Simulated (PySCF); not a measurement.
## Electronic structure of C$_{4}$H$_{7}$O$_{2}$Se (SMILES CC[Se]CO[C]=O) (doublet) in real space

The calculation's input:

```
{"job": {"kind": "epr", "basis": "pcH-1"}, "charge": 0, "multiplicity": 2}
C     -2.177692     0.182894    -0.273856
C     -1.278230    -0.376389     0.809661
Se     0.109010    -1.604904     0.114598
C      1.300670    -0.242607    -0.585197
O      1.848378     0.538289     0.534953
C      3.094664     0.804955     0.585497
O      4.047612     0.550021    -0.089977
H     -2.917663     0.846114     0.170733
H     -1.609299     0.753649    -1.005298
H     -2.698399    -0.619108    -0.792706
H     -1.847980    -0.968569     1.526805
H     -0.739975     0.408281     1.342060
H      0.753046     0.448063    -1.228749
H      2.115178    -0.721161    -1.130690
```

Command:

```sh
OMP_NUM_THREADS=1 python probes_run.py task.json out
```

Geometry: GFN2-xTB.

The calculation used UKS B3LYP, def2-TZVP-core on Se, pcH-1 on C H O, non-relativistic, mean-field spin-orbit, GIAO (PySCF).

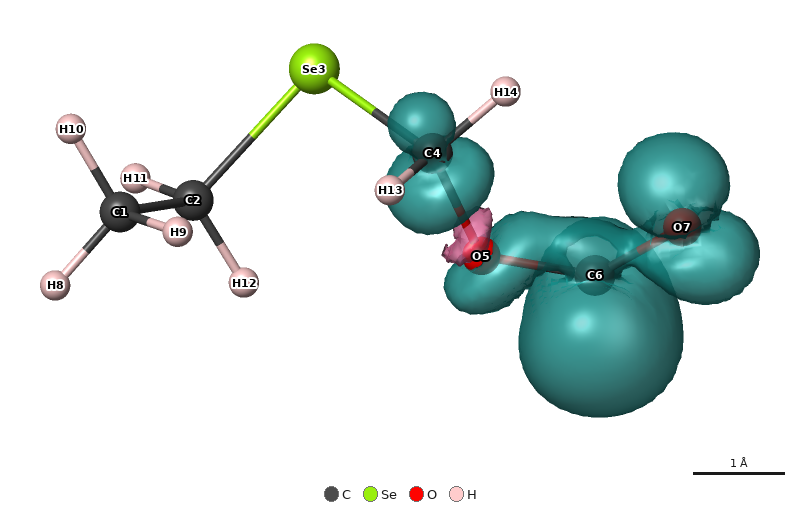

Figure 1. Isosurfaces of the spin density (α minus β) at +0.02 (teal) and −0.02 e/Å³ (pink), seen from one side.

Question: Which atoms carry the spin?

Answer: The unpaired spin (1 electron) lies mostly on C6 (about 0.6), O7 (about 0.2) and O5 (about 0.1), in electrons by Hirshfeld's partition.

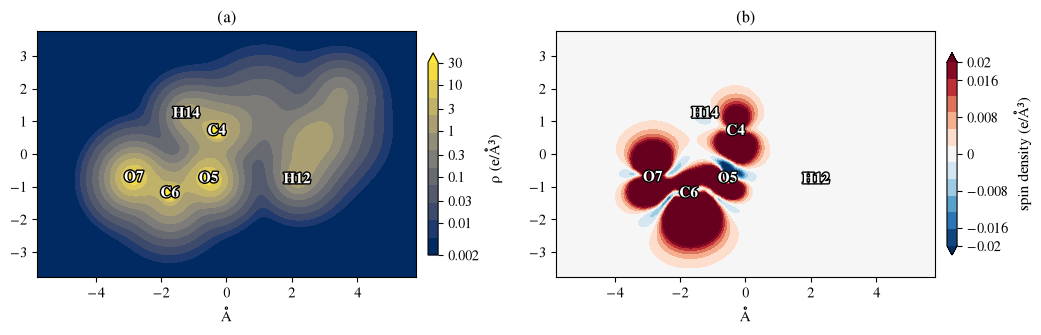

Figure 2. (a) total electron density; (b) spin density (α minus β) on the plane of atoms O5, C6 and O7.

Question: Interpret the plot.

Answer: The plane passes through C, O and H nuclei. C–O (1.20 Å): ρ is about 3.4 e/Å³ halfway. C–H (1.09 Å): the density is about 2.1 e/Å³ at the midpoint. C–O (1.28 Å): ρ at the midpoint is about 2.8 e/Å³.

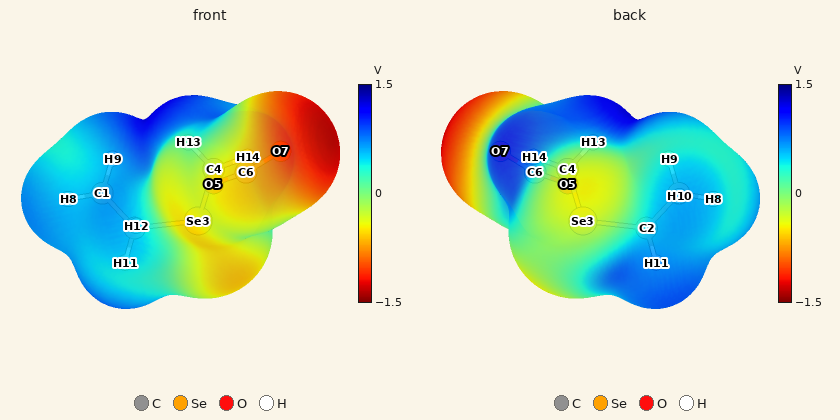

Figure 3. The molecular electrostatic potential painted on the density surface at 0.001 e/bohr³, seen from the front and from behind; the colour scale runs from red (negative) to blue (positive).

Question: Where is the surface potential most negative and most positive?

Answer: The most negative region (about −1.3 V, or −30 kcal/mol for a unit charge) lies over O7, the most positive (about +1.2 V, or +28 kcal/mol for a unit charge) over H9 and H13. O7 is the likeliest acceptor of a hydrogen bond.

Time and hardware: the PySCF run behind this (14 atoms in its input) needed 3.5 min of wall time on one thread of Arm Neoverse V1, with a peak memory of 1.2 GiB. The host was shared, so the time is rough.
